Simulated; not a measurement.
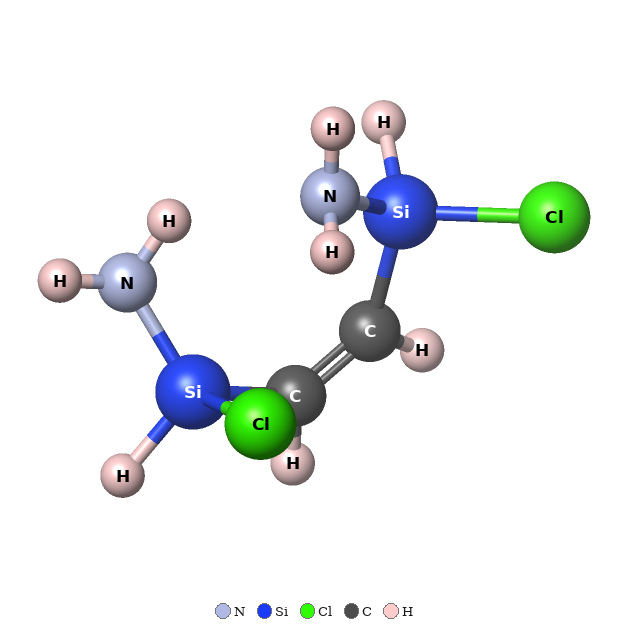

Computed geometry: PBE-D4/def2-SVP optimisation. No frequency run is at hand to confirm it as a minimum. Method: RKS PBE-D4/def2-SVP.

Q: Give the dipole moment at this level.

A: 2.31 D.

Q: Give the dispersion correction at this level.

A: −55.8 kJ/mol.

Run time: the run behind this (16 atoms in its input) took 93 s of wall time on one NVIDIA H100 GPU, with 3 threads (processor not recorded). The GPU was shared with other jobs. The program was a development build.
